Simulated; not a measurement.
## Run report: Ga46Cd2O72, single-point calculation (part 1 of 2)

The run: single-point calculation of Ga46Cd2O72 (defect cell, 120 atoms in the cell). Method and program: DFT, HSE06, PAW, plane waves (unnamed code).

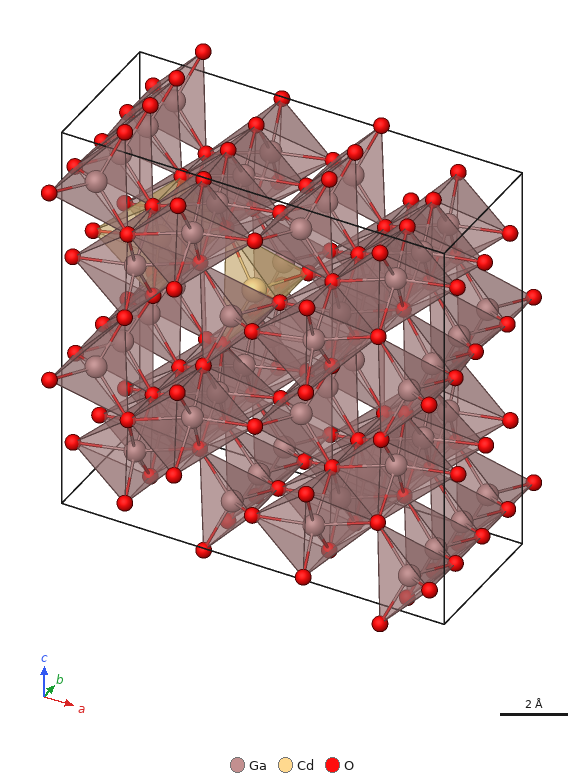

The input geometry (polyhedral view of the cell of the calculation, seen slightly off an axis; polyhedra are completed across the faces of the cell). An atom can appear more than once, as a periodic image.

### Input
```yaml
crystal:
  lattice:
    - [12.277475, 0.000000, 0.000875]
    - [0.000000, 9.141769, 0.000000]
    - [-2.757181, 0.000000, 11.289146]
  atoms:
    - { symbol: Ga, position: [0.412050, 0.166390, 0.104610] }
    - { symbol: Ga, position: [0.409500, 0.164625, 0.602911] }
    - { symbol: Ga, position: [0.413442, 0.500431, 0.104942] }
    - { symbol: Ga, position: [0.411992, 0.834361, 0.104576] }
    - { symbol: Ga, position: [0.409338, 0.836285, 0.602868] }
    - { symbol: Ga, position: [0.157987, 0.166137, 0.156727] }
    - { symbol: Ga, position: [0.159094, 0.164219, 0.657984] }
    - { symbol: Ga, position: [0.159247, 0.500405, 0.155477] }
    - { symbol: Ga, position: [0.158029, 0.834556, 0.156769] }
    - { symbol: Ga, position: [0.159013, 0.836609, 0.657757] }
    - { symbol: Ga, position: [0.089634, 0.000451, 0.397465] }
    - { symbol: Ga, position: [0.090214, 0.000340, 0.897134] }
    - { symbol: Ga, position: [0.091733, 0.331308, 0.395353] }
    - { symbol: Ga, position: [0.086844, 0.331007, 0.899156] }
    - { symbol: Ga, position: [0.091743, 0.669653, 0.395486] }
    - { symbol: Ga, position: [0.086777, 0.669568, 0.899211] }
    - { symbol: Ga, position: [0.909131, 0.000405, 0.102328] }
    - { symbol: Ga, position: [0.908757, 0.000537, 0.602050] }
    - { symbol: Ga, position: [0.910229, 0.333809, 0.102465] }
    - { symbol: Ga, position: [0.901747, 0.328874, 0.599234] }
    - { symbol: Ga, position: [0.910247, 0.667031, 0.102460] }
    - { symbol: Ga, position: [0.901853, 0.672177, 0.599255] }
    - { symbol: Ga, position: [0.659464, 0.000448, 0.156774] }
    - { symbol: Ga, position: [0.659801, 0.000376, 0.656455] }
    - { symbol: Ga, position: [0.660177, 0.333765, 0.157496] }
    - { symbol: Ga, position: [0.660600, 0.331731, 0.657263] }
    - { symbol: Ga, position: [0.660187, 0.667127, 0.157534] }
    - { symbol: Ga, position: [0.660624, 0.669016, 0.657313] }
    - { symbol: Ga, position: [0.342064, 0.000365, 0.343793] }
    - { symbol: Ga, position: [0.342389, 0.000401, 0.841564] }
    - { symbol: Ga, position: [0.340698, 0.331625, 0.337856] }
    - { symbol: Ga, position: [0.339608, 0.331526, 0.849316] }
    - { symbol: Ga, position: [0.340642, 0.669279, 0.337990] }
    - { symbol: Ga, position: [0.339625, 0.669378, 0.849263] }
    - { symbol: Ga, position: [0.592251, 0.167019, 0.398746] }
    - { symbol: Ga, position: [0.590981, 0.167011, 0.897019] }
    - { symbol: Ga, position: [0.591880, 0.500407, 0.398198] }
    - { symbol: Ga, position: [0.590760, 0.500437, 0.896963] }
    - { symbol: Ga, position: [0.592095, 0.833752, 0.398749] }
    - { symbol: Ga, position: [0.591110, 0.833932, 0.897100] }
    - { symbol: Ga, position: [0.840786, 0.166237, 0.341556] }
    - { symbol: Ga, position: [0.840097, 0.165565, 0.844100] }
    - { symbol: Ga, position: [0.842569, 0.500429, 0.342584] }
    - { symbol: Ga, position: [0.840532, 0.500362, 0.843094] }
    - { symbol: Ga, position: [0.840778, 0.834738, 0.341570] }
    - { symbol: Ga, position: [0.840121, 0.835150, 0.844059] }
    - { symbol: Cd, position: [0.401045, 0.500459, 0.597406] }
    - { symbol: Cd, position: [0.152960, 0.500415, 0.659790] }
    - { symbol: O, position: [0.336432, 0.167408, 0.444634] }
    - { symbol: O, position: [0.337752, 0.163840, 0.948296] }
    - { symbol: O, position: [0.319376, 0.500379, 0.424857] }
    - { symbol: O, position: [0.332847, 0.500477, 0.952030] }
    - { symbol: O, position: [0.336512, 0.833563, 0.444624] }
    - { symbol: O, position: [0.337603, 0.836970, 0.948270] }
    - { symbol: O, position: [0.327409, 0.166274, 0.218419] }
    - { symbol: O, position: [0.328176, 0.164938, 0.720275] }
    - { symbol: O, position: [0.326020, 0.500371, 0.213757] }
    - { symbol: O, position: [0.328276, 0.500511, 0.740778] }
    - { symbol: O, position: [0.327387, 0.834369, 0.218398] }
    - { symbol: O, position: [0.328090, 0.835872, 0.720325] }
    - { symbol: O, position: [0.002286, 0.166614, 0.369375] }
    - { symbol: O, position: [0.000988, 0.164573, 0.872994] }
    - { symbol: O, position: [0.006555, 0.500419, 0.376141] }
    - { symbol: O, position: [0.003575, 0.500272, 0.868269] }
    - { symbol: O, position: [0.002221, 0.834344, 0.369165] }
    - { symbol: O, position: [0.001014, 0.836094, 0.872826] }
    - { symbol: O, position: [0.165271, 0.000356, 0.054331] }
    - { symbol: O, position: [0.164562, 0.000571, 0.554227] }
    - { symbol: O, position: [0.163971, 0.332537, 0.054251] }
    - { symbol: O, position: [0.174308, 0.316342, 0.548283] }
    - { symbol: O, position: [0.164008, 0.668161, 0.054255] }
    - { symbol: O, position: [0.174034, 0.684751, 0.548258] }
    - { symbol: O, position: [0.835273, 0.000510, 0.444449] }
    - { symbol: O, position: [0.832258, 0.000320, 0.946670] }
    - { symbol: O, position: [0.830944, 0.332574, 0.441801] }
    - { symbol: O, position: [0.835569, 0.334142, 0.945690] }
    - { symbol: O, position: [0.831109, 0.668355, 0.441807] }
    - { symbol: O, position: [0.835600, 0.666613, 0.945685] }
    - { symbol: O, position: [0.173570, 0.000461, 0.281618] }
    - { symbol: O, position: [0.172795, 0.000416, 0.781539] }
    - { symbol: O, position: [0.171174, 0.330979, 0.276728] }
    - { symbol: O, position: [0.174125, 0.314279, 0.789781] }
    - { symbol: O, position: [0.171094, 0.669892, 0.276761] }
    - { symbol: O, position: [0.173986, 0.686373, 0.789669] }
    - { symbol: O, position: [0.826176, 0.000413, 0.217854] }
    - { symbol: O, position: [0.827584, 0.000414, 0.719403] }
    - { symbol: O, position: [0.827541, 0.334721, 0.218262] }
    - { symbol: O, position: [0.825770, 0.332429, 0.720065] }
    - { symbol: O, position: [0.827554, 0.666088, 0.218255] }
    - { symbol: O, position: [0.825842, 0.668416, 0.720089] }
    - { symbol: O, position: [0.498349, 0.000342, 0.130120] }
    - { symbol: O, position: [0.498219, 0.000390, 0.626084] }
    - { symbol: O, position: [0.498417, 0.332966, 0.130548] }
    - { symbol: O, position: [0.505484, 0.317798, 0.637244] }
    - { symbol: O, position: [0.498451, 0.667872, 0.130354] }
    - { symbol: O, position: [0.505439, 0.683209, 0.637453] }
    - { symbol: O, position: [0.505010, 0.000464, 0.372183] }
    - { symbol: O, position: [0.504786, 0.000411, 0.872340] }
    - { symbol: O, position: [0.504392, 0.333790, 0.374999] }
    - { symbol: O, position: [0.503273, 0.333796, 0.875250] }
    - { symbol: O, position: [0.504343, 0.666916, 0.374957] }
    - { symbol: O, position: [0.503310, 0.667152, 0.875131] }
    - { symbol: O, position: [0.665623, 0.167622, 0.054355] }
    - { symbol: O, position: [0.672300, 0.165582, 0.554008] }
    - { symbol: O, position: [0.664973, 0.500446, 0.054450] }
    - { symbol: O, position: [0.666255, 0.500429, 0.555510] }
    - { symbol: O, position: [0.665652, 0.833288, 0.054476] }
    - { symbol: O, position: [0.672223, 0.835129, 0.553999] }
    - { symbol: O, position: [0.673246, 0.166909, 0.280600] }
    - { symbol: O, position: [0.675033, 0.164473, 0.782997] }
    - { symbol: O, position: [0.673444, 0.500473, 0.281004] }
    - { symbol: O, position: [0.673959, 0.500481, 0.782413] }
    - { symbol: O, position: [0.673274, 0.833921, 0.280756] }
    - { symbol: O, position: [0.674992, 0.836325, 0.782903] }
    - { symbol: O, position: [0.995741, 0.166431, 0.126917] }
    - { symbol: O, position: [0.994802, 0.168214, 0.626419] }
    - { symbol: O, position: [0.996780, 0.500415, 0.127929] }
    - { symbol: O, position: [0.979811, 0.500497, 0.619799] }
    - { symbol: O, position: [0.995769, 0.834418, 0.127040] }
    - { symbol: O, position: [0.994779, 0.832917, 0.626323] }
  symmetry: { detect: false }
kpoints:
  mp_grid: { grid: [1, 1, 1], shift: [0.25, 0.25, 0.25] }
hamiltonian:
  xc: hse06
scf:
  occupations: { method: fermi_dirac, width: 0.01 }
output:
  forces: true
  eigenvalues: true
  populations: true
  eigenstates: { kpoints: [[0.25, 0.25, 0.25]], e_range: [-6.0, 6.0], localisation: true }
```

Command:
```bash
dft run in.yaml --threads 4 --pin off --max-ram 42750MiB --runs-dir r --events-out ev --progress --plain --backend cuda --devices 0, --max-vram 37GiB
```

### Log
```
Pseudopotentials: kind: paw
Functional definition: HSE06
  parameter a = 0.25
  parameter omega = 0.11/bohr
  exchange = pbe_x - a*pbe_x_sr(omega) + a*exact_x_sr(omega)
  correlation = pbe_c
Crystal: 120 atoms, lattice volume = 1267.091 Å³
Basis set: ecut = 420 eV, 24771 PW (Γ), exchange–correlation on 180×128×160 points (8 copies of the dense FFT grid, shifted against one another)
Bands: 655, of which v1, the nominal top of the filled ones, is band 535 counted from 1 (534 counted from 0)
Symmetry: 1 space group operations
k-points: 1
Non-local potential: Ga, projectors of the file, l = 0: 2, l = 1: 2, l = 2: 3, l = 3: 1
Non-local potential: Cd, projectors of the file, l = 0: 3, l = 1: 2, l = 2: 2, l = 3: 1
Non-local potential: O, projectors of the file, l = 0: 2, l = 1: 2, l = 2: 1
PAW form: soft (Blöchl's): semilocal exchange-correlation on the pseudo side does not see the compensation charge
PAW frozen core: Ga, regenerated for the run's functional, and the local potential with it (the file was generated under x = pbe(κ = 0.804, μ = 0.2195149727645171), c = pbe(β = 0.06672455060314922))
PAW frozen core: Cd, regenerated for the run's functional, and the local potential with it (the file was generated under x = pbe(κ = 0.804, μ = 0.2195149727645171), c = pbe(β = 0.06672455060314922))
PAW frozen core: O, regenerated for the run's functional, and the local potential with it (the file was generated under x = pbe(κ = 0.804, μ = 0.2195149727645171), c = pbe(β = 0.06672455060314922))
PAW one-centre angular grid: Ga, 590 points (default); XC on 64 Gauss nodes
PAW one-centre angular grid: Cd, 590 points (default); XC on 64 Gauss nodes
PAW one-centre angular grid: O, 110 points (default); XC on 96 Gauss nodes
Initial density: superposition of atomic densities (neutral atoms: chi_scale 0, normalization atom), corrected by the library's trained network
Initial wavefunctions: pseudopotential atomic-orbital guess
Functional: x = pbe(κ = 0.804, μ = 0.2195149727645171), c = pbe(β = 0.06672455060314922), warm-up for x = pbe(κ = 0.804, μ = 0.2195149727645171) + 0.25 (exact − pbe) at short range (hse, ω = 0.20786987370883472 Å⁻¹), c = pbe(β = 0.06672455060314922); HSE06 as pw.x's `hse` composes it (authors' and Libxc's form: `xc: wpbeh`)
SCF iter   1: F=—  HF=-231415.206569 eV  |F-HF|=—  |Δ(HF+E_count)|=         —  Δρ=1.57e-2  dr2=5.56e0  ethr=1.77e-3  ⟨swp⟩=20.0  Hψ=2959  notcnv=0
preconditioner: auto → none  [insulator: Δε(μ)=0.339 eV  Ē_g=17.590 eV  σ=0.010 eV  W_gap=1.00  n_scr=394 (ndim 8)  ℏωp=33.9 eV  f_vac=0.015  D(μ)=0.00/eV (n_scr^D=0)]
SCF iter   2: F=—  HF=-231419.194382 eV  |F-HF|=—  |Δ(HF+E_count)|=    3.99e0  Δρ=3.01e-2  dr2=2.24e1  ethr=5.20e-4  ⟨swp⟩=9.0  Hψ=1943  notcnv=0  defer=7  recentre
SCF iter   3: F=—  HF=-231414.623000 eV  |F-HF|=—  |Δ(HF+E_count)|=    4.57e0  Δρ=1.18e-2  dr2=2.48e0  ethr=5.20e-4  ⟨swp⟩=7.0  Hψ=1812  notcnv=0  defer=22
SCF iter   4: F=—  HF=-231414.526964 eV  |F-HF|=—  |Δ(HF+E_count)|=   9.60e-2  Δρ=1.32e-2  dr2=3.22e0  ethr=2.32e-4  ⟨swp⟩=6.0  Hψ=1409  notcnv=0  defer=10
SCF iter   5: F=—  HF=-231414.547779 eV  |F-HF|=—  |Δ(HF+E_count)|=   2.08e-2  Δρ=1.10e-2  dr2=2.56e0  ethr=2.32e-4  ⟨swp⟩=7.0  Hψ=1372  notcnv=0  defer=4
SCF iter   6: F=—  HF=-231414.531543 eV  |F-HF|=—  |Δ(HF+E_count)|=   1.62e-2  Δρ=7.85e-3  dr2=9.14e-1  ethr=2.32e-4  ⟨swp⟩=17.0  Hψ=1389  notcnv=0  defer=3
SCF iter   7: F=—  HF=-231414.463824 eV  |F-HF|=—  |Δ(HF+E_count)|=   6.77e-2  Δρ=6.15e-3  dr2=5.09e-1  ethr=8.54e-5  ⟨swp⟩=7.0  Hψ=1348  notcnv=0  defer=3
SCF iter   8: F=—  HF=-231414.432173 eV  |F-HF|=—  |Δ(HF+E_count)|=   3.17e-2  Δρ=6.84e-3  dr2=9.18e-1  ethr=4.75e-5  ⟨swp⟩=7.0  Hψ=1391  notcnv=0  defer=4
SCF iter   9: F=—  HF=-231414.421496 eV  |F-HF|=—  |Δ(HF+E_count)|=   1.07e-2  Δρ=5.51e-3  dr2=5.80e-1  ethr=4.75e-5  ⟨swp⟩=7.0  Hψ=1390  notcnv=0  defer=3
SCF iter  10: F=—  HF=-231414.409086 eV  |F-HF|=—  |Δ(HF+E_count)|=   1.24e-2  Δρ=3.90e-3  dr2=2.65e-1  ethr=4.75e-5  ⟨swp⟩=7.0  Hψ=1346  notcnv=0  defer=3
SCF iter  11: F=—  HF=-231414.419797 eV  |F-HF|=—  |Δ(HF+E_count)|=   1.07e-2  Δρ=6.07e-3  dr2=6.85e-1  ethr=2.48e-5  ⟨swp⟩=7.0  Hψ=1395  notcnv=0  defer=4  recentre
iter 12 solved again at ethr=2.30e-6 eV; its pass at ethr=2.48e-5 eV (dr2=2.46e-2 eV) is discarded
SCF iter  12: F=—  HF=-231414.399635 eV  |F-HF|=—  |Δ(HF+E_count)|=   2.02e-2  Δρ=1.43e-3  dr2=2.47e-2  ethr=2.30e-6  ⟨swp⟩=13.0  Hψ=2726  notcnv=0  defer=7
SCF iter  13: F=—  HF=-231414.398710 eV  |F-HF|=—  |Δ(HF+E_count)|=   9.24e-4  Δρ=8.99e-4  dr2=1.19e-2  ethr=2.30e-6  ⟨swp⟩=5.0  Hψ=1279  notcnv=0  defer=5
SCF iter  14: F=—  HF=-231414.398094 eV  |F-HF|=—  |Δ(HF+E_count)|=   6.17e-4  Δρ=4.51e-4  dr2=3.43e-3  ethr=1.11e-6  ⟨swp⟩=8.0  Hψ=1293  notcnv=0  defer=7
SCF iter  15: F=—  HF=-231414.397918 eV  |F-HF|=—  |Δ(HF+E_count)|=   1.76e-4  Δρ=2.21e-4  dr2=5.46e-4  ethr=3.21e-7  ⟨swp⟩=6.0  Hψ=1265  notcnv=0  defer=6
SCF iter  16: F=—  HF=-231414.397901 eV  |F-HF|=—  |Δ(HF+E_count)|=   1.69e-5  Δρ=1.92e-4  dr2=4.91e-4  ethr=5.10e-8  ⟨swp⟩=5.0  Hψ=1227  notcnv=0  defer=5
SCF iter  17: F=—  HF=-231414.397879 eV  |F-HF|=—  |Δ(HF+E_count)|=   2.16e-5  Δρ=6.77e-5  dr2=6.76e-5  ethr=4.59e-8  ⟨swp⟩=4.0  Hψ=1208  notcnv=0  defer=5
SCF iter  18: F=—  HF=-231414.397877 eV  |F-HF|=—  |Δ(HF+E_count)|=   2.37e-6  Δρ=5.23e-5  dr2=3.32e-5  ethr=6.32e-9  ⟨swp⟩=5.0  Hψ=1210  notcnv=0  defer=4
SCF iter  19: F=—  HF=-231414.397877 eV  |F-HF|=—  |Δ(HF+E_count)|=   2.50e-7  Δρ=4.29e-5  dr2=2.69e-5  ethr=3.11e-9  ⟨swp⟩=4.0  Hψ=1206  notcnv=0  defer=5
Initial density: handed on by an earlier stage of this run
Initial wavefunctions: those handed on with the density
Functional: x = pbe(κ = 0.804, μ = 0.2195149727645171) + 0.25 (exact − pbe) at short range (hse, ω = 0.20786987370883472 Å⁻¹), c = pbe(β = 0.06672455060314922); HSE06 as pw.x's `hse` composes it (authors' and Libxc's form: `xc: wpbeh`)
Exchange kernel: α = 0.2500, screened, ω = 0.2079 Å⁻¹, Wigner–Seitz truncation, v(0) = 933.6436 eV·Å³, q-mesh 1×1×1, nearest image of the exchange supercell L = 9.14 Å, pair-density grid 60×45×54, without the augmentation charges, whose exchange is taken in its separable form (sized by the pseudopotential files, 80×64×80 at the most), smooth part of the exchange summed in real space on grids 66×42
Frozen-core exchange: fock
preconditioner: auto → none  [insulator: Δε(μ)=0.383 eV  Ē_g=20.751 eV  σ=0.010 eV  W_gap=1.00  n_scr=394 (ndim 8)  ℏωp=33.9 eV  f_vac=0.013  D(μ)=0.00/eV (n_scr^D=0)]
hybrid outer 1: dexx = +4.815e-1 eV, tail = 2.78e-1 eV
preconditioner: auto → none  [insulator: Δε(μ)=0.372 eV  Ē_g=20.660 eV  σ=0.010 eV  W_gap=1.00  n_scr=394 (ndim 8)  ℏωp=33.9 eV  f_vac=0.018  D(μ)=0.00/eV (n_scr^D=0)]
hybrid outer 2: dexx = +1.059e-2 eV, tail = 1.58e-3 eV, Δε = 9.96e-2 eV (about 9.97e-3 eV left of the loop's levels), ΔF = 1.67e-1 eV/Å (tail 1.61e-1)
preconditioner: auto → none  [insulator: Δε(μ)=0.379 eV  Ē_g=20.652 eV  σ=0.010 eV  W_gap=1.00  n_scr=394 (ndim 8)  ℏωp=33.9 eV  f_vac=0.019  D(μ)=0.00/eV (n_scr^D=0)]
Mixer restart at iter 11: flushing history
SCF iter  20: F=—  HF=-231435.744079 eV  |F-HF|=—  |Δ(HF+E_count)|=   6.07e-7  Δρ=5.62e-6  dr2=6.65e-7  ethr=2.96e-11  ⟨swp⟩=7.0  Hψ=1561  notcnv=0  defer=10
SCF iter  21: F=-231435.744079 eV  HF=-231435.744079 eV  |F-HF|=8.33e-8  |Δ(HF+E_count)|=   5.01e-8  Δρ=2.34e-6  dr2=1.13e-7  ethr=2.96e-11  ⟨swp⟩=9.0  Hψ=1502  notcnv=0  defer=8
SCF 4 stopped early in 21 iterations: F = -231435.744079 eV  dr2 = 1.13e-7
  Residual-converged pass: ⟨swp⟩=2.0  Hψ=1190  notcnv=0  max |occ|·‖R‖ = 5.9e-6 eV (tolerance 6.7e-6 eV)  dr2=1.14e-7  dr2_onsite=3.13e-9  max |Δocc| = 2.5e-17
  greatest PAW one-centre occupation: 1.001 electrons in one spin orbital (limit 2), on the Cd atom at site 46 (counted from 0), in its partial waves of l = 1
hybrid outer 3: dexx = +1.173e-3 eV, tail = 3.55e-6 eV, Δε = 2.70e-2 eV (about 2.25e-3 eV left of the loop's levels), ΔF = 4.83e-2 eV/Å (tail 6.03e-3)
```

Run time: the HSE06 single point behind this (120 atoms in its input) took 2.4 min of wall time on one NVIDIA H100 GPU, with 4 threads of AMD EPYC 7R13. The host was shared, so the time is rough. The unnamed code was a development build.
